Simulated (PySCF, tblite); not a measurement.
# C3H7NO: changes of charge, part 2 of 3

tblite 0.8.0 and PySCF 2.14.0. Atoms count from 0. Earlier steps stand in the parts before.

## Step 6: Single point (C₃H₇NO): wB97X-D3(BJ)/ma-def2-TZVP

Geometry: PBE0-D3(BJ)/def2-SVP.

Job settings and geometry (Å):

```
{"job": {"kind": "sp", "xc": "wB97X", "basis": "ma-def2-TZVP", "d3": "d3bj", "grid": 2}, "charge": 0, "multiplicity": 1}
C      1.886811     0.089048     0.220681
N      0.534901    -0.378345     0.080493
C     -0.527520     0.473545     0.034015
C     -1.877657    -0.188482    -0.127925
O     -0.411312     1.680696     0.111938
H      1.844550     1.184713     0.279882
H      2.361456    -0.296895     1.137747
H      2.510729    -0.194572    -0.642888
H      0.362856    -1.370954     0.008567
H     -2.527454     0.139044     0.695781
H     -1.841772    -1.286889    -0.145975
H     -2.333837     0.172496    -1.060974
```

Standard output:

```text
coarse grid: 9752 points
cycle   1  E = -248.5775410027  dE =  8.099e-01  |g| = 8.594e-01  |ddm| = 2.371e+00
cycle   2  E = -248.4421557570  dE =  1.354e-01  |g| = 1.278e+00  |ddm| = 1.804e+00
cycle   3  E = -248.7280430778  dE = -2.859e-01  |g| = 6.562e-02  |ddm| = 1.091e+00
cycle   4  E = -248.7288150594  dE = -7.720e-04  |g| = 4.178e-02  |ddm| = 7.221e-02
cycle   5  E = -248.7291648380  dE = -3.498e-04  |g| = 7.927e-03  |ddm| = 3.305e-02
cycle   6  E = -248.7291890666  dE = -2.423e-05  |g| = 3.269e-03  |ddm| = 1.437e-02
cycle   7  E = -248.7291936278  dE = -4.561e-06  |g| = 1.098e-03  |ddm| = 7.403e-03
final grid: 93432 points
cycle   8  E = -248.7180027764  dE = -4.268e-05  |g| = 4.994e-03  |ddm| = 4.214e-02
cycle   9  E = -248.7180011186  dE =  1.658e-06  |g| = 6.175e-03  |ddm| = 6.479e-03
cycle  10  E = -248.7180074711  dE = -6.353e-06  |g| = 5.279e-04  |ddm| = 3.922e-03
cycle  11  E = -248.7180075421  dE = -7.102e-08  |g| = 2.349e-04  |ddm| = 6.006e-04
cycle  12  E = -248.7180075597  dE = -1.760e-08  |g| = 5.092e-05  |ddm| = 3.615e-04
cycle  13  E = -248.7180075615  dE = -1.762e-09  |g| = 3.053e-05  |ddm| = 1.654e-04
converged SCF energy = -248.7180075615
```

Wall time 16 s (1 thread of Arm Neoverse V1, shared host); peak memory 0.69 GiB.

Orbitals, density, ELF and potential are computed afterwards from the orbital file.

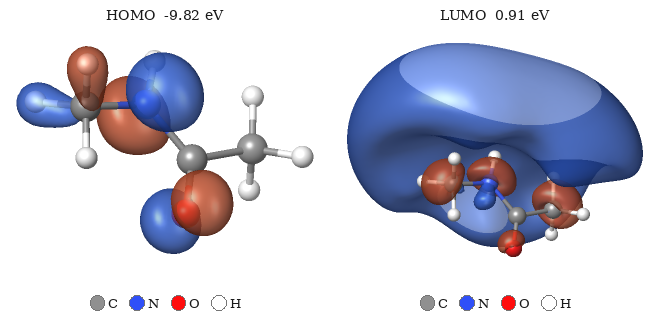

wB97X/ma-def2-TZVP orbitals near the gap, drawn at the value that encloses 70 % of each; the two colours are the two signs. The LUMO is diffuse and is cut off by the edge of the grid.

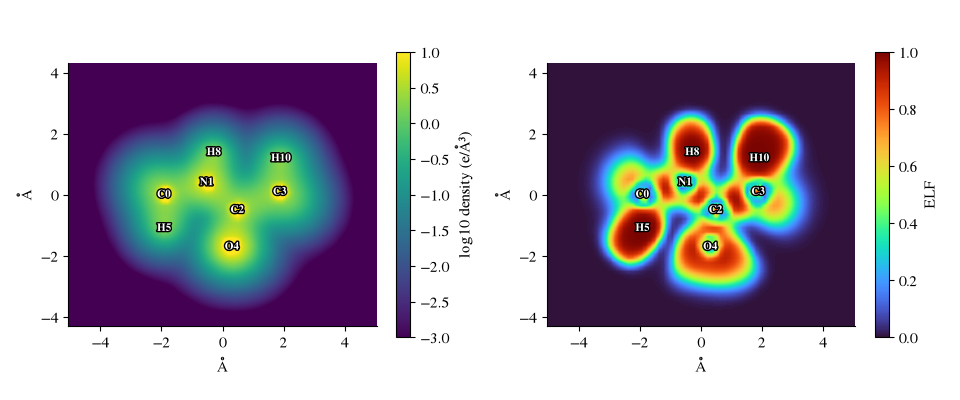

Density (left) and ELF (right) in a plane through or near 8 of the atoms.

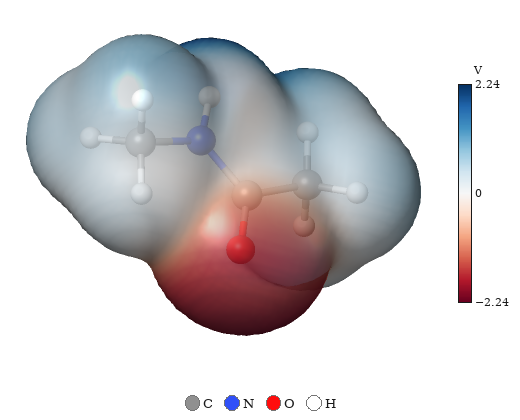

The potential that a unit positive charge feels on the 0.002 e/bohr³ surface, from -2.09 V near O4 to 2.24 V near H8.

## Step 7: Single point (C₃H₇NO+ (doublet)): wB97X-D3(BJ)/ma-def2-TZVP

Geometry: PBE0-D3(BJ)/def2-SVP, that of another charge or spin state.

Settings changed since step 6:

```diff
@@ -1,2 +1,2 @@
-{"job": {"kind": "sp", "xc": "wB97X", "basis": "ma-def2-TZVP", "d3": "d3bj", "grid": 2}, "charge": 0, "multiplicity": 1}
+{"job": {"kind": "sp", "xc": "wB97X", "basis": "ma-def2-TZVP", "d3": "d3bj", "grid": 2}, "charge": 1, "multiplicity": 2}
 C      1.886811     0.089048     0.220681
```

Standard output:

```text
final grid: 93432 points
cycle   1  E = -248.3620659906  dE = -2.389e-10  |g| = 8.386e-06  |ddm| = 1.751e-05
converged SCF energy = -248.3620659906
```

Run time: 81 s. Hardware: 1 thread of Arm Neoverse V1, shared host; peak memory 0.81 GiB.

## Step 8: Optimising the geometry with GFN2-xTB

This step treats C₃H₇NO+ (doublet), labelled `C[NH+]C(C)=O` (the label fixes atoms and charge, not where charge and spin sit).

Job settings and geometry (Å):

```
{"job": {"kind": "relax", "xc": "GFN2-xTB", "basis": "xTB"}, "charge": 1, "multiplicity": 2}
C      1.903100     0.082900     0.215400
N      0.524200    -0.369700     0.057500
C     -0.510100     0.465900     0.037200
C     -1.880200    -0.173900    -0.148500
O     -0.414500     1.676900     0.123300
H      1.833600     1.183000     0.271100
H      2.361900    -0.291100     1.126700
H      2.522200    -0.185600    -0.637900
H      0.371900    -1.377800     0.007300
H     -2.536800     0.136400     0.701100
H     -1.848700    -1.290900    -0.152800
H     -2.342300     0.165800    -1.061100
```

Standard output:

```text
step      E/eV     max force
  0    -447.91316    1.984
  1    -448.01393    0.869
  2    -448.02714    0.582
  3    -448.03666    0.320
  4    -448.04483    0.223
  5    -448.04756    0.184
  6    -448.05000    0.091
  7    -448.05062    0.066
  8    -448.05137    0.074
  9    -448.05212    0.099
 10    -448.05319    0.130
 11    -448.05427    0.130
 12    -448.05548    0.129
 13    -448.05708    0.156
 14    -448.05944    0.158
 15    -448.06242    0.166
 16    -448.06516    0.124
 17    -448.06708    0.121
 18    -448.06873    0.119
 19    -448.07125    0.172
 20    -448.07467    0.200
 21    -448.07887    0.244
 22    -448.08345    0.210
 23    -448.08828    0.199
 24    -448.09208    0.214
 25    -448.09657    0.185
 26    -448.10056    0.163
 27    -448.10423    0.189
 28    -448.10781    0.182
 29    -448.11139    0.175
 30    -448.11388    0.157
 31    -448.11562    0.118
 32    -448.11714    0.116
 33    -448.11889    0.108
 34    -448.11987    0.105
 35    -448.12041    0.077
 36    -448.12083    0.061
 37    -448.12134    0.065
 38    -448.12183    0.068
 39    -448.12233    0.064
 40    -448.12286    0.065
 41    -448.12343    0.082
 42    -448.12389    0.059
 43    -448.12419    0.048
 44    -448.12443    0.054
 45    -448.12472    0.054
 46    -448.12504    0.059
 47    -448.12530    0.041
 48    -448.12549    0.042
 49    -448.12568    0.057
 50    -448.12589    0.052
 51    -448.12610    0.040
 52    -448.12629    0.032
 53    -448.12649    0.054
 54    -448.12675    0.068
 55    -448.12706    0.058
 56    -448.12737    0.040
 57    -448.12763    0.048
 58    -448.12793    0.061
 59    -448.12838    0.087
 60    -448.12890    0.081
 61    -448.12929    0.044
 62    -448.12947    0.031
 63    -448.12957    0.037
 64    -448.12968    0.037
 65    -448.12978    0.033
 66    -448.12986    0.021
 67    -448.12990    0.017
 68    -448.12995    0.027
 69    -448.13002    0.029
 70    -448.13011    0.034
 71    -448.13021    0.038
 72    -448.13034    0.035
 73    -448.13059    0.060
 74    -448.13114    0.093
 75    -448.13222    0.147
 76    -448.13373    0.206
 77    -448.13499    0.176
 78    -448.13429    0.262
 79    -448.13718    0.085
 80    -448.13750    0.087
 81    -448.13795    0.066
 82    -448.13868    0.051
 83    -448.13880    0.032
 84    -448.13893    0.040
 85    -448.13901    0.033
 86    -448.13912    0.030
 87    -448.13925    0.027
 88    -448.13931    0.018
 89    -448.13934    0.014
 90    -448.13935    0.011
 91    -448.13936    0.013
 92    -448.13938    0.010
 93    -448.13939    0.008
```

The steps of the relaxation: (not every step is listed)

| step | energy from step 0 (eV) | largest force (eV/Å) |
| --- | --- | --- |
| 0 | 0.0000 | 1.9840 |
| 1 | -0.1008 | 0.8686 |
| 2 | -0.1140 | 0.5818 |
| 3 | -0.1235 | 0.3197 |
| 4 | -0.1317 | 0.2226 |
| 5 | -0.1344 | 0.1841 |
| 6 | -0.1368 | 0.0910 |
| 7 | -0.1375 | 0.0661 |
| 8 | -0.1382 | 0.0738 |
| 16 | -0.1520 | 0.1236 |
| 24 | -0.1789 | 0.2143 |
| 32 | -0.2040 | 0.1162 |
| 40 | -0.2097 | 0.0655 |
| 48 | -0.2123 | 0.0425 |
| 56 | -0.2142 | 0.0402 |
| 64 | -0.2165 | 0.0370 |
| 72 | -0.2172 | 0.0350 |
| 80 | -0.2243 | 0.0868 |
| 88 | -0.2262 | 0.0177 |
| 89 | -0.2262 | 0.0136 |
| 90 | -0.2262 | 0.0108 |
| 91 | -0.2262 | 0.0125 |
| 92 | -0.2262 | 0.0102 |
| 93 | -0.2262 | 0.0084 |

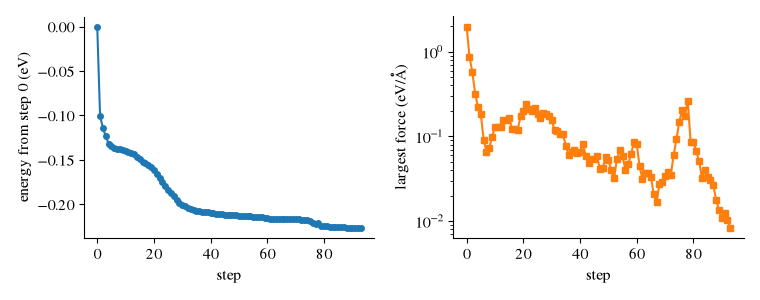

Energy and force, step by step.

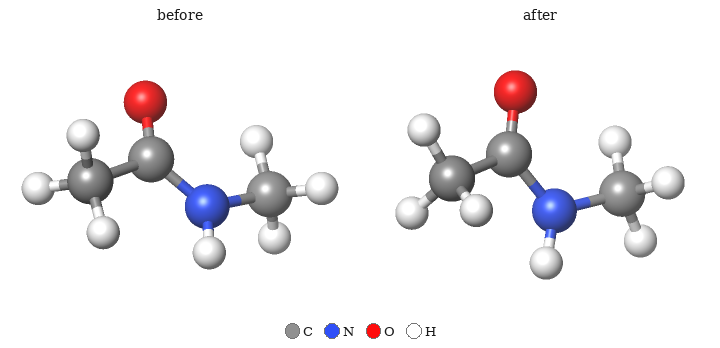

Before and after, at one scale.

Close pairs (by a distance rule), those that changed most:

| bond | before (Å) | after (Å) | change (Å) |
| --- | --- | --- | --- |
| C0–N1 | 1.460 | 1.407 | -0.053 |
| N1–C2 | 1.330 | 1.381 | +0.051 |
| C3–H10 | 1.117 | 1.088 | -0.029 |
| C3–H9 | 1.118 | 1.088 | -0.029 |
| C2–O4 | 1.218 | 1.198 | -0.020 |
| C0–H6 | 1.087 | 1.105 | +0.018 |
| C2–C3 | 1.523 | 1.508 | -0.015 |
| C3–H11 | 1.078 | 1.093 | +0.015 |

The final coordinates are the input of the step that follows.

## Step 9: Infrared spectrum with GFN2-xTB

Job settings and geometry (Å):

```
{"job": {"kind": "ir", "xc": "GFN2-xTB", "basis": "xTB"}, "charge": 1, "multiplicity": 2}
C      1.838445     0.095774     0.169859
N      0.548532    -0.260824    -0.265117
C     -0.538206     0.500002     0.118111
C     -1.862677    -0.205205    -0.034156
O     -0.416879     1.617444     0.533408
H      1.893144     1.191662     0.230813
H      2.092455    -0.273243     1.179647
H      2.585769    -0.350634    -0.493829
H      0.395689    -1.197387    -0.630355
H     -2.645433     0.399712     0.419804
H     -1.854432    -1.195170     0.417566
H     -2.052259    -0.300097    -1.106462
```

Standard output:

```text
mode    cm-1     km/mol
  1      96.7      1.41
  2     145.9      6.69
  3     193.0     12.04
  4     241.5      0.90
  5     362.5      4.25
  6     552.2      5.55
  7     595.3     12.55
  8     596.4    102.17
  9     859.3     29.92
 10     932.4    133.70
 11     955.4     62.57
 12     987.2      7.87
 13     998.1     41.61
 14    1075.4     64.43
 15    1155.5    100.44
 16    1244.6     25.09
 17    1313.8    162.95
 18    1321.5     57.79
 19    1341.9     67.31
 20    1353.2     43.70
 21    1382.4     37.01
 22    1415.3     27.88
 23    1685.9    125.98
 24    2818.6     65.58
 25    2923.4    123.58
 26    2968.7     63.90
 27    2975.5     45.33
 28    3035.3     12.00
 29    3053.7     24.19
 30    3338.8     80.40
ZPE 250.734  H(298)-E 270.287  G(298)-E 171.853 kJ/mol  S 330.15 J/(mol K)
```

Which atoms move in the most intense modes:

| cm⁻¹ | km/mol | atoms |
| --- | --- | --- |
| 596 | 102.2 | H8 58 %, N1 21 % |
| 932 | 133.7 | C2 39 %, C3 29 %, H10 15 % |
| 1156 | 100.4 | C0 35 %, N1 35 % |
| 1314 | 162.9 | H5 46 %, H7 25 %, H6 17 % |
| 1342 | 67.3 | H7 44 %, H6 22 %, H5 12 % |
| 1686 | 126.0 | C2 59 %, O4 40 % |
| 2923 | 123.6 | H5 80 %, H7 10 % |
| 3339 | 80.4 | H8 93 % |

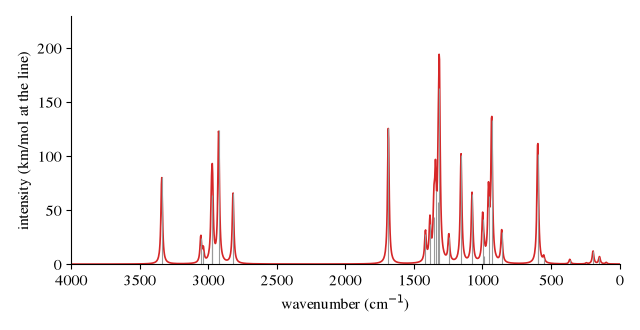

The infrared spectrum from these modes, unscaled. Lines are broadened to a width of 14 cm⁻¹ (Lorentzian).

## Step 10: Optimising the geometry at PBE0-D3(BJ)/def2-SVP

This step treats C₃H₇NO+ (doublet), labelled `C[NH+]C(C)=O` (the label fixes atoms and charge, not where charge and spin sit).

Settings changed since step 9:

```diff
@@ -1,2 +1,2 @@
-{"job": {"kind": "ir", "xc": "GFN2-xTB", "basis": "xTB"}, "charge": 1, "multiplicity": 2}
+{"job": {"xc": "PBE0", "basis": "def2-SVP", "d3": "d3bj", "grid": 1, "kind": "geom"}, "charge": 1, "multiplicity": 2}
 C      1.838445     0.095774     0.169859
```

Standard output:

```text
step   0  E = -247.72076364  max force = 0.031785
step   1  E = -247.72523804  max force = 0.019205
step   2  E = -247.72621726  max force = 0.004500
step   3  E = -247.72642242  max force = 0.002364
step   4  E = -247.72646097  max force = 0.000514
step   5  E = -247.72646546  max force = 0.000362
optimisation converged
```

Wall time 40 s (1 thread of Arm Neoverse V1, shared host); peak memory 0.43 GiB.

Step by step:

| step | energy from step 0 (eV) | largest force component (eV/Å) |
| --- | --- | --- |
| 0 | 0.0000 | 1.6345 |
| 1 | -0.1218 | 0.9876 |
| 2 | -0.1484 | 0.2314 |
| 3 | -0.1540 | 0.1216 |
| 4 | -0.1550 | 0.0264 |
| 5 | -0.1552 | 0.0186 |

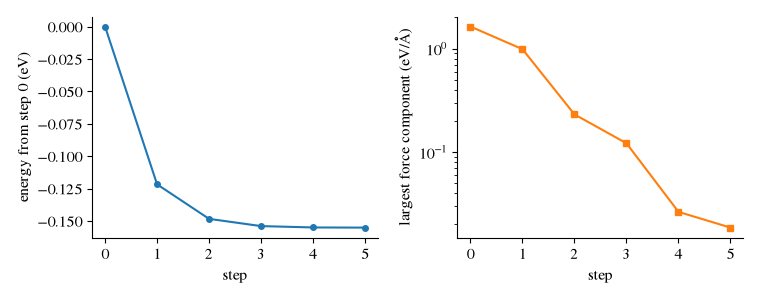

Energy and largest force along the relaxation.

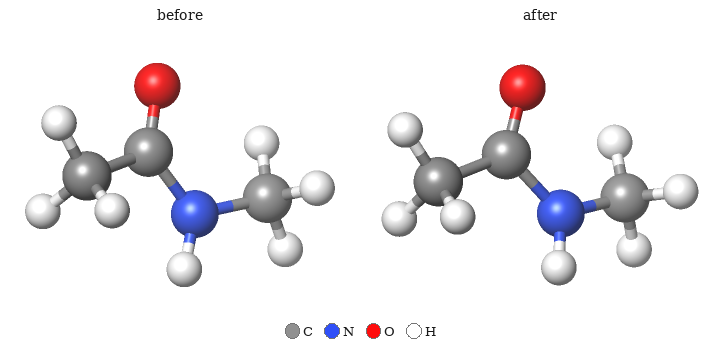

Before and after, at one scale.

Distances of close pairs at the start and the end, largest changes first:

| bond | before (Å) | after (Å) | change (Å) |
| --- | --- | --- | --- |
| N1–C2 | 1.381 | 1.425 | +0.044 |
| C2–C3 | 1.508 | 1.484 | -0.024 |
| C3–H10 | 1.088 | 1.101 | +0.013 |
| N1–H8 | 1.017 | 1.027 | +0.011 |
| C3–H11 | 1.093 | 1.103 | +0.010 |
| C2–O4 | 1.198 | 1.208 | +0.010 |
| C0–N1 | 1.407 | 1.417 | +0.010 |
| C0–H7 | 1.095 | 1.104 | +0.010 |

The next job starts from the end point, and lists it.

| at the end point | value |
| --- | --- |
| point group (found at 0.08 Å tolerance) | C1 |
| rotational constants (GHz, main isotopes) | 10.235, 3.830, 2.892 |
| ⟨S²⟩ | 0.777 |

(Continued in part 3 of 3.)
